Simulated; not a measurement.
## Electronic structure of BClH4OSi (SMILES OB[SiH2]Cl) in real space

Input file:

```
crystal:
  periodic: [false, false, false]
  atoms:
    - { symbol: O, position_ang: [-1.4678, 1.2207, 0.0365] }
    - { symbol: B, position_ang: [-0.2327, 0.7592, 0.4934] }
    - { symbol: Si, position_ang: [0.6767, -0.5986, -0.533] }
    - { symbol: Cl, position_ang: [1.0479, -2.2861, 0.6747] }
    - { symbol: H, position_ang: [-2.1845, 0.6652, 0.4311] }
    - { symbol: H, position_ang: [0.2449, 1.2029, 1.488] }
    - { symbol: H, position_ang: [2.0483, -0.0811, -0.9319] }
    - { symbol: H, position_ang: [-0.0407, -0.9393, -1.7146] }
basis:
  gaussian: { orbitals: cc-pVDZ }
hamiltonian:
  xc: pbe0
relax:
  f_tol: 0.015
  max_steps: 40
output:
  orbitals: {}
```

Launched as:

```sh
dft run input.yaml --threads 1 --pin off --max-ram 2048MiB --backend cpu --events-out ev --progress --plain --runs-dir out
```

The fields are those of the relaxed geometry.

All numbers below come from RKS PBE0/cc-pVDZ.

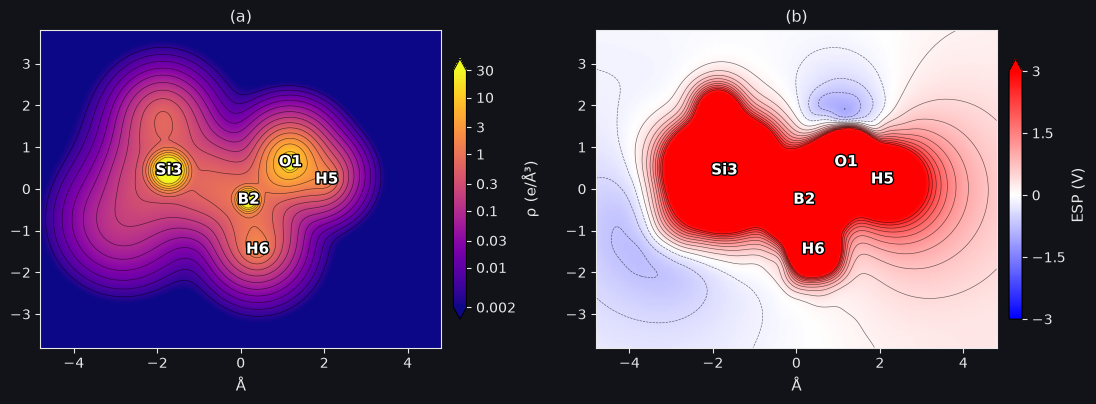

Figure 1. (a) total electron density; (b) electrostatic potential on the plane of atoms O1, B2 and Si3.

What do the fields say about this system?

Answer. The plane passes through O, B, Si and H nuclei.
B–O (1.35 Å): ρ is about 2.1 e/Å³ halfway.
Si–B (2.03 Å): ρ is about 0.79 e/Å³ halfway.
O–H (0.97 Å): ρ is about 3.7 e/Å³ halfway.
B–H (1.21 Å): ρ is about 1.2 e/Å³ halfway.
In this plane, outside the dense part of the molecule, the potential is most negative (−1.0 V) near O1.

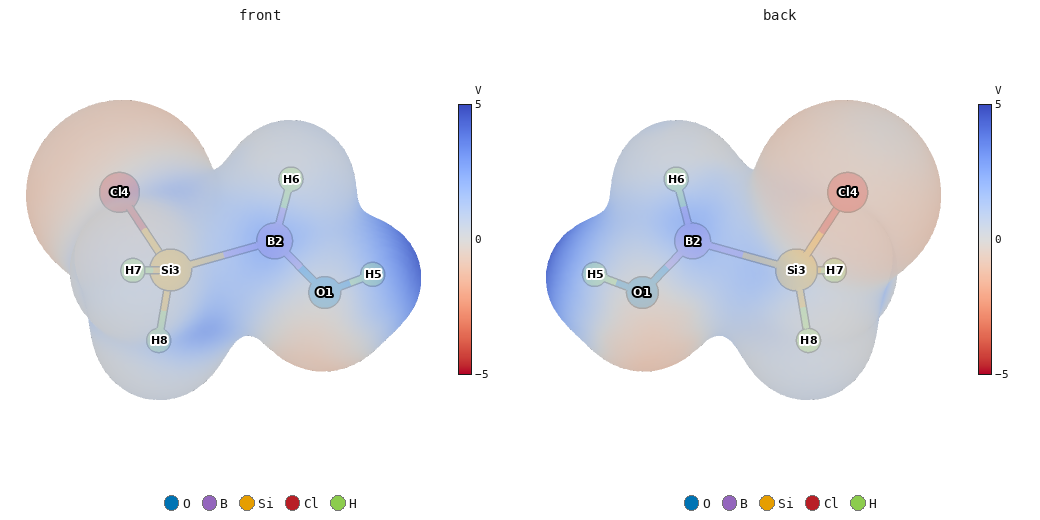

Figure 2. The molecular electrostatic potential painted on the density surface at 0.004 e/bohr³, seen from the front and from behind; red is negative and blue positive.

Describe the electrostatic potential map.

Answer. The most negative region (about −0.9 V) lies over O1, the most positive (about +3.9 V) over H5.

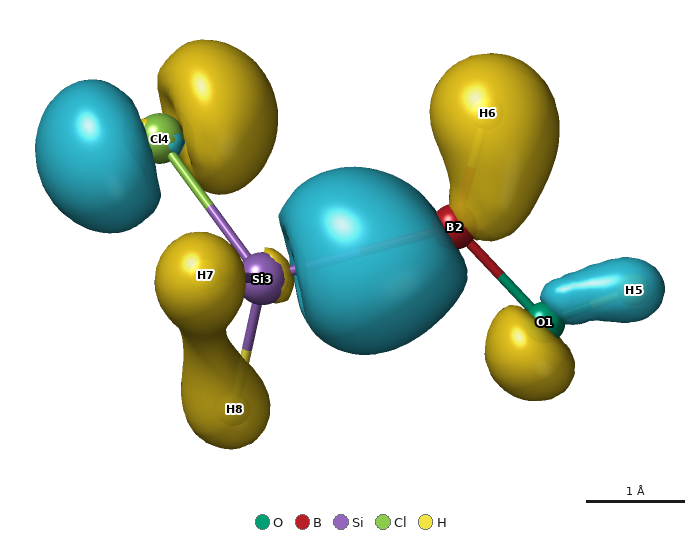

Figure 3. One frontier orbital at ±0.15 Å⁻³ᐟ² (yellow and cyan are the two phases), seen across its widest extent.

Which orbital is it: HOMO or LUMO?

Answer. The HOMO, at −7.83 eV. Its weight (Hirshfeld) is mainly on Cl4 (about 25 %), B2 (about 25 %), Si3 (about 25 %), H6 (about 10 %) and O1 (about 5 %).

The PBE0/cc-pVDZ relaxation behind this (8 atoms in its input) took 94 s on one thread of Arm Neoverse V1, with a peak memory of 0.16 GiB. The host was shared, and the program was a development build.
